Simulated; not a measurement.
**Run report: SiH$_{2}$Cl$_{4}$, molecular dynamics (part 1 of 2)**

SiH$_{2}$Cl$_{4}$, computed with RKS r2SCAN/def2-SVP.

It belongs to a series of runs on one base structure; here: dynamics from the highest image of the converged band. Figures and captions count atoms from 1; the log counts them from 0 in places.

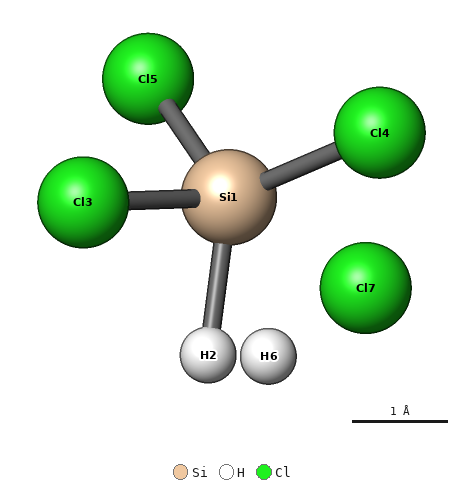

**Figure 1.** The structure as given in the input (ball-and-stick view, seen at a tilt; atoms are numbered from 1 in the order of the input).

### Summary

```tsv
quantity	value
outcome	finished
mean temperature over the second half	1370 K
trajectory	82 steps, 41 fs
ensemble	nve
temperature in the input	100.0 K
time step	0.5 fs
potential energy (last step)	−57982.5479 eV
mean-field energy (last step)	−57982.5479 eV
largest force (length of the vector) (last step)	1.545 eV/Å
hardware	2 threads of Intel Xeon (Sapphire Rapids), 16 GiB of memory available, shared host
wall time	4.5 min (CPU time 8.8 min)
peak memory	0.18 GiB
```

So short a trajectory is not equilibrated.

### Input file
```yaml
crystal:
  periodic: [false, false, false]
  atoms:
    - { symbol: Si, position_ang: [-0.381937, -0.103366, -0.028793] }
    - { symbol: H, position_ang: [1.159521, -0.505864, -0.549932] }
    - { symbol: Cl, position_ang: [-0.873615, -1.676861, -1.324055] }
    - { symbol: Cl, position_ang: [-0.859346, -0.878619, 1.799028] }
    - { symbol: Cl, position_ang: [-1.561014, 1.381751, -0.805742] }
    - { symbol: H, position_ang: [1.413479, 0.241384, -0.036144] }
    - { symbol: Cl, position_ang: [1.102913, 1.541475, 0.945639] }
basis:
  gaussian: { orbitals: def2-SVP }
hamiltonian:
  xc: r2scan
md:
  timestep: 0.5
  n_steps: 82
  ensemble: nve
  temperature: 100.0
  initial_velocities: maxwell_boltzmann
  seed: 6355
```

Command:
```bash
dft run input.yaml --threads 2 --pin off --max-ram 3072MiB --backend cpu --events-out ev --progress --plain --runs-dir out
```

### Output
```
Engine: dft, x86_64-unknown-linux-gnu
Functional definition: r2SCAN
  parameter k0 = 0.174
  parameter k1 = 0.065
  parameter a1 = 4.9479
  exchange = r2scan_x(k0 = k0, k1 = k1, a1 = a1)
  correlation = r2scan_c
1092 factors; their error is unknown
mean field evaluation 1: about -57980.7518 eV, gradient 1.6e1 eV
mean field evaluation 2: about -57980.0508 eV, gradient 2.3e1 eV
mean field evaluation 4: about -57981.4267 eV, gradient 5.1e-1 eV
mean field evaluation 8: about -57981.3439 eV, gradient 2.0e-2 eV
mean field -57981.34394870 eV, -2130.7750889482 hartree, gradient 2.1e-5 eV, S^2 0.000000; 0 other end points of the search recorded, 0 dependent functions left out
the calculation of the forces begins
reference -57981.34395494 eV, -2130.7750891776 hartree; 42, 42 occupied and 58, 58 virtual orbitals, 1092 factors
md step     0: t =     0.00 fs  T =   100.0 K  F+E_penalty+E_count = -57981.34394870 eV  E_kin = 0.064630 eV  conserved = -57981.27931870 eV  (26 SCF iters)
these checks for a lower state are left out or cut short: starts, cluster_reference, orbital_swaps, neighbouring_geometries, increment
1092 factors; their error is unknown
mean field evaluation 16: about -57981.4266 eV, gradient 3.5e-1 eV
mean field -57981.34372264 eV, -2130.7750806406 hartree, gradient 1.9e-5 eV, S^2 0.000000; 0 other end points of the search recorded, 0 dependent functions left out
the calculation of the forces begins
reference -57981.34372888 eV, -2130.7750808699 hartree; 42, 42 occupied and 58, 58 virtual orbitals, 1092 factors
md step     1: t =     0.50 fs  T =    99.6 K  F+E_penalty+E_count = -57981.34372264 eV  E_kin = 0.064404 eV  conserved = -57981.27931906 eV  (32 SCF iters)
[... from here on the SCF iterations and repeated set-up lines of each step are left out, up to the last step ...]
md step     2: t =     1.00 fs  T =    98.7 K  F+E_penalty+E_count = -57981.34312954 eV  E_kin = 0.063813 eV  conserved = -57981.27931675 eV  (32 SCF iters)
md step     3: t =     1.50 fs  T =    97.3 K  F+E_penalty+E_count = -57981.34221913 eV  E_kin = 0.062908 eV  conserved = -57981.27931131 eV  (32 SCF iters)
md step     4: t =     2.00 fs  T =    95.6 K  F+E_penalty+E_count = -57981.34108579 eV  E_kin = 0.061782 eV  conserved = -57981.27930375 eV  (32 SCF iters)
md step     5: t =     2.50 fs  T =    93.7 K  F+E_penalty+E_count = -57981.33985666 eV  E_kin = 0.060562 eV  conserved = -57981.27929485 eV  (32 SCF iters)
md step     6: t =     3.00 fs  T =    91.9 K  F+E_penalty+E_count = -57981.33867883 eV  E_kin = 0.059393 eV  conserved = -57981.27928563 eV  (32 SCF iters)
md step     7: t =     3.50 fs  T =    90.4 K  F+E_penalty+E_count = -57981.33770464 eV  E_kin = 0.058428 eV  conserved = -57981.27927679 eV  (31 SCF iters)
md step     8: t =     4.00 fs  T =    89.4 K  F+E_penalty+E_count = -57981.33707880 eV  E_kin = 0.057810 eV  conserved = -57981.27926902 eV  (31 SCF iters)
md step     9: t =     4.50 fs  T =    89.2 K  F+E_penalty+E_count = -57981.33692789 eV  E_kin = 0.057665 eV  conserved = -57981.27926299 eV  (31 SCF iters)
md step    10: t =     5.00 fs  T =    89.9 K  F+E_penalty+E_count = -57981.33735228 eV  E_kin = 0.058094 eV  conserved = -57981.27925844 eV  (30 SCF iters)
md step    11: t =     5.50 fs  T =    91.5 K  F+E_penalty+E_count = -57981.33842425 eV  E_kin = 0.059169 eV  conserved = -57981.27925560 eV  (31 SCF iters)
md step    12: t =     6.00 fs  T =    94.3 K  F+E_penalty+E_count = -57981.34018751 eV  E_kin = 0.060933 eV  conserved = -57981.27925427 eV  (30 SCF iters)
md step    13: t =     6.50 fs  T =    98.1 K  F+E_penalty+E_count = -57981.34266110 eV  E_kin = 0.063407 eV  conserved = -57981.27925413 eV  (30 SCF iters)
md step    14: t =     7.00 fs  T =   103.0 K  F+E_penalty+E_count = -57981.34584535 eV  E_kin = 0.066591 eV  conserved = -57981.27925478 eV  (31 SCF iters)
md step    15: t =     7.50 fs  T =   109.0 K  F+E_penalty+E_count = -57981.34972922 eV  E_kin = 0.070473 eV  conserved = -57981.27925582 eV  (30 SCF iters)
md step    16: t =     8.00 fs  T =   116.1 K  F+E_penalty+E_count = -57981.35429762 eV  E_kin = 0.075041 eV  conserved = -57981.27925697 eV  (28 SCF iters)
md step    17: t =     8.50 fs  T =   124.2 K  F+E_penalty+E_count = -57981.35953717 eV  E_kin = 0.080279 eV  conserved = -57981.27925803 eV  (31 SCF iters)
md step    18: t =     9.00 fs  T =   133.3 K  F+E_penalty+E_count = -57981.36543981 eV  E_kin = 0.086180 eV  conserved = -57981.27925939 eV  (30 SCF iters)
md step    19: t =     9.50 fs  T =   143.5 K  F+E_penalty+E_count = -57981.37200171 eV  E_kin = 0.092740 eV  conserved = -57981.27926154 eV  (30 SCF iters)
md step    20: t =    10.00 fs  T =   154.7 K  F+E_penalty+E_count = -57981.37921811 eV  E_kin = 0.099953 eV  conserved = -57981.27926509 eV  (30 SCF iters)
md step    21: t =    10.50 fs  T =   166.8 K  F+E_penalty+E_count = -57981.38707409 eV  E_kin = 0.107803 eV  conserved = -57981.27927106 eV  (31 SCF iters)
md step    22: t =    11.00 fs  T =   179.9 K  F+E_penalty+E_count = -57981.39553122 eV  E_kin = 0.116250 eV  conserved = -57981.27928075 eV  (30 SCF iters)
md step    23: t =    11.50 fs  T =   193.7 K  F+E_penalty+E_count = -57981.40451211 eV  E_kin = 0.125218 eV  conserved = -57981.27929456 eV  (30 SCF iters)
md step    24: t =    12.00 fs  T =   208.2 K  F+E_penalty+E_count = -57981.41389160 eV  E_kin = 0.134578 eV  conserved = -57981.27931389 eV  (30 SCF iters)
md step    25: t =    12.50 fs  T =   223.0 K  F+E_penalty+E_count = -57981.42349011 eV  E_kin = 0.144153 eV  conserved = -57981.27933718 eV  (30 SCF iters)
md step    26: t =    13.00 fs  T =   237.9 K  F+E_penalty+E_count = -57981.43308868 eV  E_kin = 0.153726 eV  conserved = -57981.27936248 eV  (30 SCF iters)
md step    27: t =    13.50 fs  T =   252.3 K  F+E_penalty+E_count = -57981.44246269 eV  E_kin = 0.163078 eV  conserved = -57981.27938503 eV  (30 SCF iters)
md step    28: t =    14.00 fs  T =   266.2 K  F+E_penalty+E_count = -57981.45144854 eV  E_kin = 0.172050 eV  conserved = -57981.27939854 eV  (29 SCF iters)
md step    29: t =    14.50 fs  T =   279.5 K  F+E_penalty+E_count = -57981.46003188 eV  E_kin = 0.180636 eV  conserved = -57981.27939624 eV  (29 SCF iters)
md step    30: t =    15.00 fs  T =   292.5 K  F+E_penalty+E_count = -57981.46843830 eV  E_kin = 0.189065 eV  conserved = -57981.27937334 eV  (29 SCF iters)
md step    31: t =    15.50 fs  T =   306.1 K  F+E_penalty+E_count = -57981.47718766 eV  E_kin = 0.197857 eV  conserved = -57981.27933100 eV  (29 SCF iters)
md step    32: t =    16.00 fs  T =   321.5 K  F+E_penalty+E_count = -57981.48705934 eV  E_kin = 0.207780 eV  conserved = -57981.27927919 eV  (29 SCF iters)
md step    33: t =    16.50 fs  T =   339.9 K  F+E_penalty+E_count = -57981.49893236 eV  E_kin = 0.219697 eV  conserved = -57981.27923491 eV  (29 SCF iters)
md step    34: t =    17.00 fs  T =   362.5 K  F+E_penalty+E_count = -57981.51351819 eV  E_kin = 0.234300 eV  conserved = -57981.27921855 eV  (29 SCF iters)
md step    35: t =    17.50 fs  T =   389.6 K  F+E_penalty+E_count = -57981.53106743 eV  E_kin = 0.251825 eV  conserved = -57981.27924240 eV  (27 SCF iters)
md step    36: t =    18.00 fs  T =   420.7 K  F+E_penalty+E_count = -57981.55119544 eV  E_kin = 0.271890 eV  conserved = -57981.27930552 eV  (29 SCF iters)
md step    37: t =    18.50 fs  T =   454.2 K  F+E_penalty+E_count = -57981.57293088 eV  E_kin = 0.293543 eV  conserved = -57981.27938833 eV  (29 SCF iters)
md step    38: t =    19.00 fs  T =   488.2 K  F+E_penalty+E_count = -57981.59501402 eV  E_kin = 0.315551 eV  conserved = -57981.27946311 eV  (29 SCF iters)
md step    39: t =    19.50 fs  T =   521.1 K  F+E_penalty+E_count = -57981.61632154 eV  E_kin = 0.336817 eV  conserved = -57981.27950488 eV  (29 SCF iters)
md step    40: t =    20.00 fs  T =   552.0 K  F+E_penalty+E_count = -57981.63624575 eV  E_kin = 0.356744 eV  conserved = -57981.27950184 eV  (28 SCF iters)
md step    41: t =    20.50 fs  T =   580.9 K  F+E_penalty+E_count = -57981.65487802 eV  E_kin = 0.375420 eV  conserved = -57981.27945800 eV  (29 SCF iters)
md step    42: t =    21.00 fs  T =   608.9 K  F+E_penalty+E_count = -57981.67295084 eV  E_kin = 0.393562 eV  conserved = -57981.27938926 eV  (29 SCF iters)
md step    43: t =    21.50 fs  T =   637.9 K  F+E_penalty+E_count = -57981.69159254 eV  E_kin = 0.412276 eV  conserved = -57981.27931621 eV  (29 SCF iters)
md step    44: t =    22.00 fs  T =   669.6 K  F+E_penalty+E_count = -57981.71200543 eV  E_kin = 0.432748 eV  conserved = -57981.27925695 eV  (29 SCF iters)
md step    45: t =    22.50 fs  T =   705.5 K  F+E_penalty+E_count = -57981.73517598 eV  E_kin = 0.455952 eV  conserved = -57981.27922426 eV  (29 SCF iters)
md step    46: t =    23.00 fs  T =   746.5 K  F+E_penalty+E_count = -57981.76167468 eV  E_kin = 0.482453 eV  conserved = -57981.27922181 eV  (29 SCF iters)
md step    47: t =    23.50 fs  T =   792.7 K  F+E_penalty+E_count = -57981.79157122 eV  E_kin = 0.512321 eV  conserved = -57981.27925062 eV  (29 SCF iters)
md step    48: t =    24.00 fs  T =   843.4 K  F+E_penalty+E_count = -57981.82442450 eV  E_kin = 0.545118 eV  conserved = -57981.27930699 eV  (29 SCF iters)
md step    49: t =    24.50 fs  T =   897.3 K  F+E_penalty+E_count = -57981.85933888 eV  E_kin = 0.579954 eV  conserved = -57981.27938461 eV  (29 SCF iters)
md step    50: t =    25.00 fs  T =   952.5 K  F+E_penalty+E_count = -57981.89506444 eV  E_kin = 0.615589 eV  conserved = -57981.27947531 eV  (29 SCF iters)
md step    51: t =    25.50 fs  T =  1006.6 K  F+E_penalty+E_count = -57981.93014551 eV  E_kin = 0.650584 eV  conserved = -57981.27956190 eV  (28 SCF iters)
md step    52: t =    26.00 fs  T =  1057.7 K  F+E_penalty+E_count = -57981.96318998 eV  E_kin = 0.683567 eV  conserved = -57981.27962312 eV  (28 SCF iters)
md step    53: t =    26.50 fs  T =  1104.1 K  F+E_penalty+E_count = -57981.99320101 eV  E_kin = 0.713569 eV  conserved = -57981.27963240 eV  (28 SCF iters)
md step    54: t =    27.00 fs  T =  1145.6 K  F+E_penalty+E_count = -57982.01996455 eV  E_kin = 0.740388 eV  conserved = -57981.27957686 eV  (27 SCF iters)
md step    55: t =    27.50 fs  T =  1183.4 K  F+E_penalty+E_count = -57982.04427406 eV  E_kin = 0.764817 eV  conserved = -57981.27945697 eV  (28 SCF iters)
md step    56: t =    28.00 fs  T =  1220.0 K  F+E_penalty+E_count = -57982.06782943 eV  E_kin = 0.788513 eV  conserved = -57981.27931645 eV  (28 SCF iters)
md step    57: t =    28.50 fs  T =  1258.7 K  F+E_penalty+E_count = -57982.09268451 eV  E_kin = 0.813483 eV  conserved = -57981.27920167 eV  (28 SCF iters)
md step    58: t =    29.00 fs  T =  1301.7 K  F+E_penalty+E_count = -57982.12045549 eV  E_kin = 0.841276 eV  conserved = -57981.27917914 eV  (28 SCF iters)
md step    59: t =    29.50 fs  T =  1349.5 K  F+E_penalty+E_count = -57982.15145903 eV  E_kin = 0.872196 eV  conserved = -57981.27926285 eV  (28 SCF iters)
md step    60: t =    30.00 fs  T =  1400.3 K  F+E_penalty+E_count = -57982.18445718 eV  E_kin = 0.905029 eV  conserved = -57981.27942843 eV  (29 SCF iters)
md step    61: t =    30.50 fs  T =  1450.4 K  F+E_penalty+E_count = -57982.21703446 eV  E_kin = 0.937412 eV  conserved = -57981.27962234 eV  (29 SCF iters)
md step    62: t =    31.00 fs  T =  1495.7 K  F+E_penalty+E_count = -57982.24643030 eV  E_kin = 0.966655 eV  conserved = -57981.27977559 eV  (29 SCF iters)
md step    63: t =    31.50 fs  T =  1532.8 K  F+E_penalty+E_count = -57982.27051154 eV  E_kin = 0.990661 eV  conserved = -57981.27985050 eV  (29 SCF iters)
md step    64: t =    32.00 fs  T =  1560.5 K  F+E_penalty+E_count = -57982.28837531 eV  E_kin = 1.008543 eV  conserved = -57981.27983249 eV  (29 SCF iters)
md step    65: t =    32.50 fs  T =  1579.5 K  F+E_penalty+E_count = -57982.30053930 eV  E_kin = 1.020802 eV  conserved = -57981.27973765 eV  (29 SCF iters)
md step    66: t =    33.00 fs  T =  1592.3 K  F+E_penalty+E_count = -57982.30870359 eV  E_kin = 1.029108 eV  conserved = -57981.27959511 eV  (29 SCF iters)
md step    67: t =    33.50 fs  T =  1602.7 K  F+E_penalty+E_count = -57982.31529017 eV  E_kin = 1.035852 eV  conserved = -57981.27943813 eV  (29 SCF iters)
md step    68: t =    34.00 fs  T =  1614.7 K  F+E_penalty+E_count = -57982.32290615 eV  E_kin = 1.043607 eV  conserved = -57981.27929902 eV  (29 SCF iters)
md step    69: t =    34.50 fs  T =  1631.8 K  F+E_penalty+E_count = -57982.33382786 eV  E_kin = 1.054623 eV  conserved = -57981.27920451 eV  (28 SCF iters)
md step    70: t =    35.00 fs  T =  1656.2 K  F+E_penalty+E_count = -57982.34956956 eV  E_kin = 1.070395 eV  conserved = -57981.27917410 eV  (28 SCF iters)
md step    71: t =    35.50 fs  T =  1688.6 K  F+E_penalty+E_count = -57982.37057912 eV  E_kin = 1.091364 eV  conserved = -57981.27921551 eV  (28 SCF iters)
md step    72: t =    36.00 fs  T =  1728.0 K  F+E_penalty+E_count = -57982.39611553 eV  E_kin = 1.116792 eV  conserved = -57981.27932330 eV  (28 SCF iters)
md step    73: t =    36.50 fs  T =  1771.4 K  F+E_penalty+E_count = -57982.42434490 eV  E_kin = 1.144867 eV  conserved = -57981.27947749 eV  (27 SCF iters)
md step    74: t =    37.00 fs  T =  1815.0 K  F+E_penalty+E_count = -57982.45267715 eV  E_kin = 1.173035 eV  conserved = -57981.27964256 eV  (29 SCF iters)
md step    75: t =    37.50 fs  T =  1854.5 K  F+E_penalty+E_count = -57982.47832770 eV  E_kin = 1.198553 eV  conserved = -57981.27977508 eV  (29 SCF iters)
md step    76: t =    38.00 fs  T =  1886.4 K  F+E_penalty+E_count = -57982.49900503 eV  E_kin = 1.219172 eV  conserved = -57981.27983292 eV  (29 SCF iters)
```
